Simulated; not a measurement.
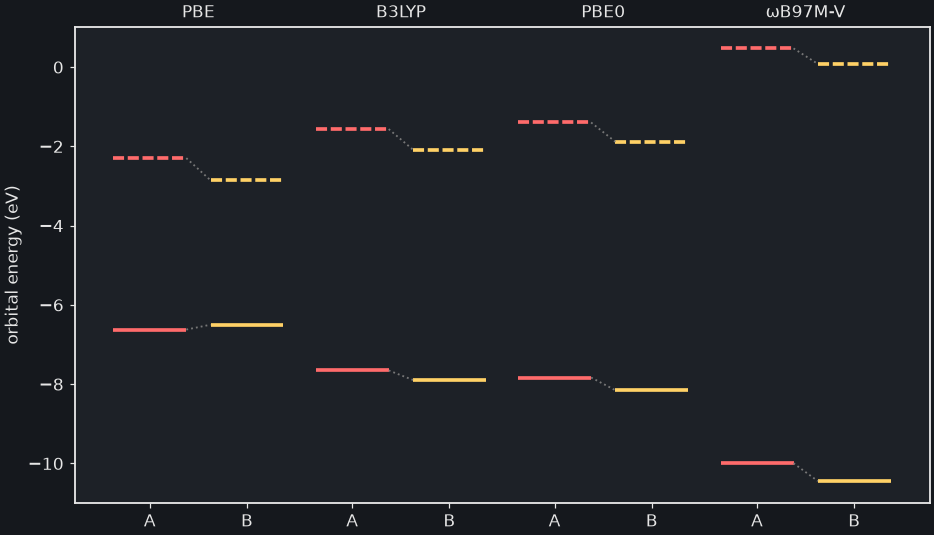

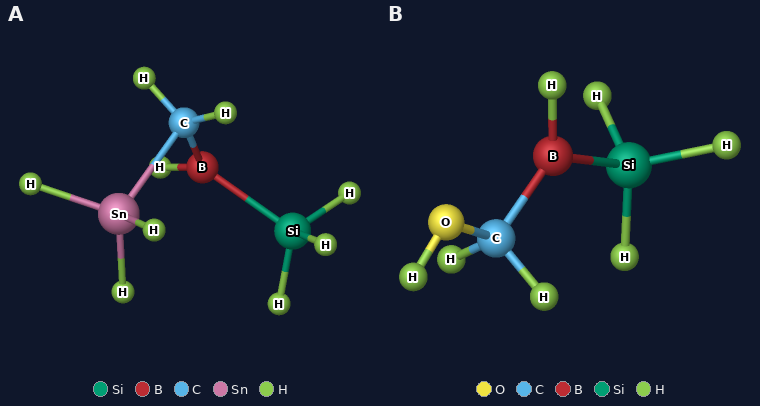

One change: A, CH₉BSiSn (SMILES [SiH3]B[CH2][SnH3]), becomes B, CH₇BOSi (SMILES OCB[SiH3]). SnH₃ on C is replaced by OH. HOMO (solid) and LUMO (dashed) computed in def2-TZVPP at PBE0-D4/def2-TZVP geometries, both minima by their frequencies, gas phase. Empty levels above zero depend strongly on the basis.

What does the change do to HOMO and LUMO?

PBE: the HOMO rises by 0.12 eV, the LUMO falls by 0.56 eV, and the separation goes from 4.33 to 3.64 eV. B3LYP: the HOMO falls by 0.24 eV, the LUMO falls by 0.52 eV, and the separation goes from 6.09 to 5.81 eV. PBE0: the HOMO falls by 0.32 eV, the LUMO falls by 0.49 eV, and the separation goes from 6.43 to 6.27 eV. ωB97M-V: the HOMO falls by 0.45 eV, the LUMO falls by 0.39 eV, and the separation goes from 10.47 to 10.53 eV.

Do the functionals agree on the effect?

Not on every direction; the HOMO shift lies between −0.45 and 0.12 eV and the LUMO shift between −0.56 and −0.39 eV, while the separations themselves differ by up to 6.9 eV between functionals.

Caveats: core potentials past krypton; spin-orbit coupling is left out, and with Sn it can shift these values; one conformer of each flexible molecule.
